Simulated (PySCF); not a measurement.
**C₄H₁₂BNO: density, localisation and related maps**

Input

```
{"job": {"kind": "uv", "xc": "wB97X-D", "basis": "def2-SVPD", "nstates": 8, "ntriplets": 3}, "charge": 0, "multiplicity": 1}
C      2.934258    -0.051924    -0.156864
C      1.784383     0.249475    -0.731431
C      0.526009    -0.538899    -0.517716
N     -0.369708     0.051843     0.483497
C     -0.774628     1.412171     0.154084
B     -1.762415    -1.000204     0.696785
O     -2.369070    -1.091658    -0.576754
H      3.825452     0.530898    -0.316461
H      3.034323    -0.906843     0.492420
H      1.713663     1.107109    -1.387233
H      0.764639    -1.547161    -0.176291
H     -0.051756    -0.623018    -1.441310
H      0.089217     0.045044     1.390184
H      0.073155     2.100840     0.133337
H     -1.494885     1.756298     0.893659
H     -1.254732     1.404008    -0.823414
H     -2.376050    -0.431972     1.555676
H     -1.252256    -2.022758     1.025708
H     -3.049402    -0.433997    -0.705340
```

Command:

```sh
OMP_NUM_THREADS=1 python probes_run.py task.json out
```

Geometry: GFN2-xTB.

Computed with wB97X-D/def2-SVPD, SCF density, gas phase in PySCF 2.14.0.

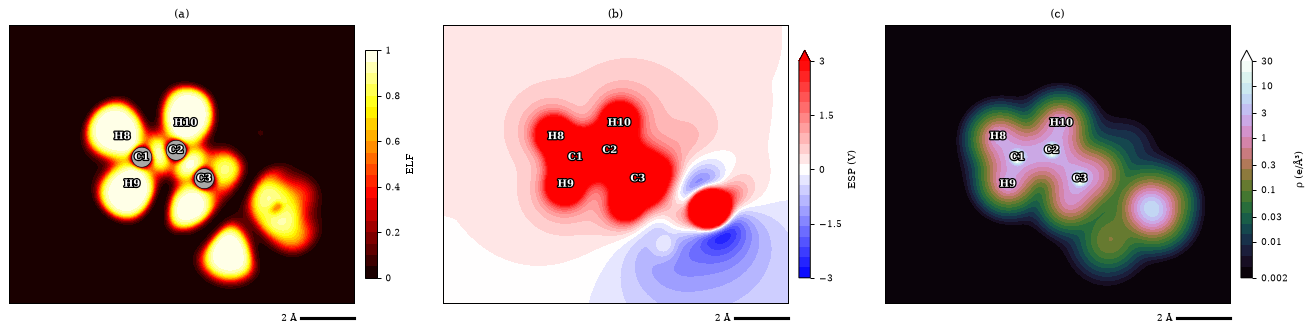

Figure 1. (a) ELF; (b) electrostatic potential; (c) electron density on the plane of atoms H8, C1 and H9. Grey discs cover the atomic cores in the ELF map.

Describe what can be read from this map.

Atoms in the plane: C and H. C–C (1.32 Å): ρ is about 2.4 e/Å³ halfway; the ELF peaks at about 0.90 between the atoms; a short, multiple covalent bond. C–C (1.50 Å): ρ at the midpoint is about 1.7 e/Å³; the ELF peaks at about 0.95 between the atoms; a shared electron pair. C–H (1.08 Å): ρ is about 2 e/Å³ halfway; the ELF climbs to about 1 towards the hydrogen, as it does in any bond to H: an ordinary covalent bond to hydrogen. The ELF also peaks beside O7, away from the bonds: lone-pair regions. In this plane, outside the dense part of the molecule, the potential is most negative (−2.6 V) near O7, which lies off the plane.

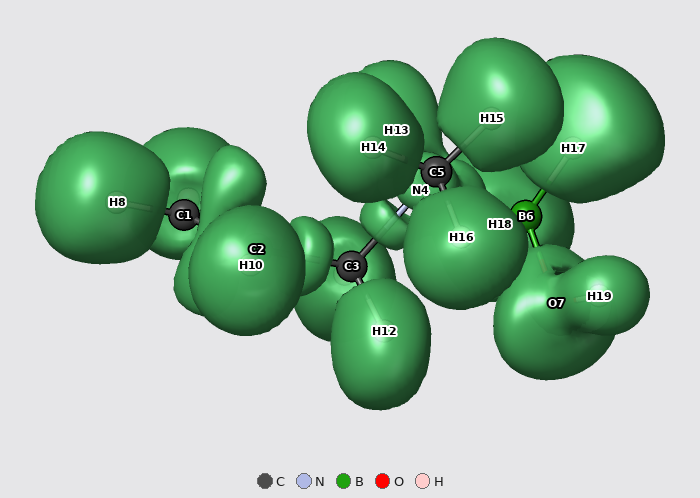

Figure 2. Isosurface of the electron localisation function at 0.75 (green), seen from one side. Core shells and regions of very low density are left out.

Where are the electrons localised?

The ELF exceeds this value in two regions between bonded C–C atoms (shared pairs), eleven regions around hydrogen nuclei and one joined region spread over several atoms (H, O), in which their bonds and any lone pairs are merged.


 B–O (1.41 Å): the ELF peaks at about 0.90 between the atoms (a shared but strongly polarised pair).

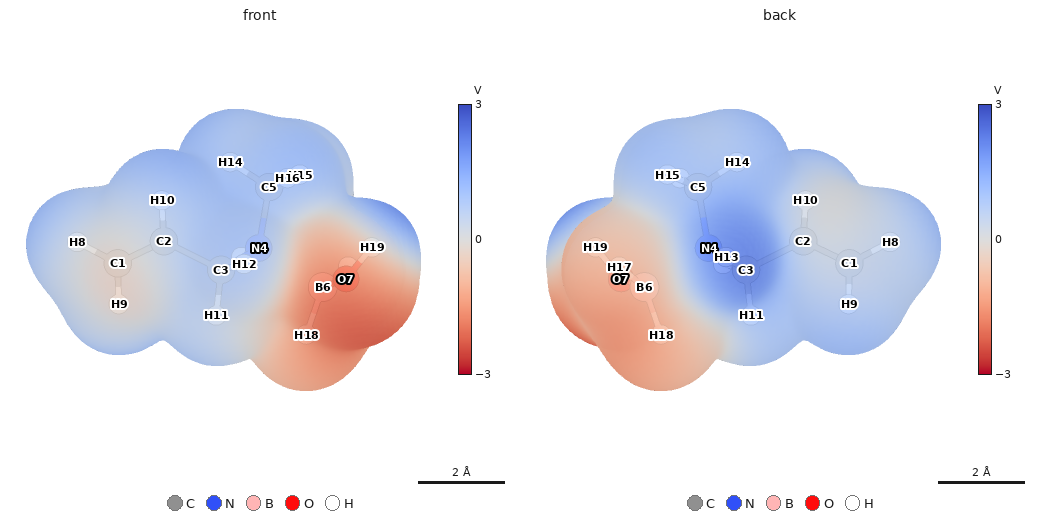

Figure 3. The molecular electrostatic potential painted on the density surface at 0.002 e/bohr³, seen from the front and from behind; red is negative and blue positive.

Describe the electrostatic potential map.

The most negative region (about −2.2 V, or −51 kcal/mol for a unit charge) lies over O7, the most positive (about +2.1 V, or +48 kcal/mol for a unit charge) over H13. O7 is a likely acceptor of a hydrogen bond.

How polar is the molecule by this calculation?

Its dipole moment is 4.94 D.

Cost: the TDDFT wB97X-D/def2-SVPD run behind this (19 atoms in its input) took 74 s (wall time) on one thread of Arm Neoverse V2, with a peak memory of 1 GiB. The host was shared with other jobs.
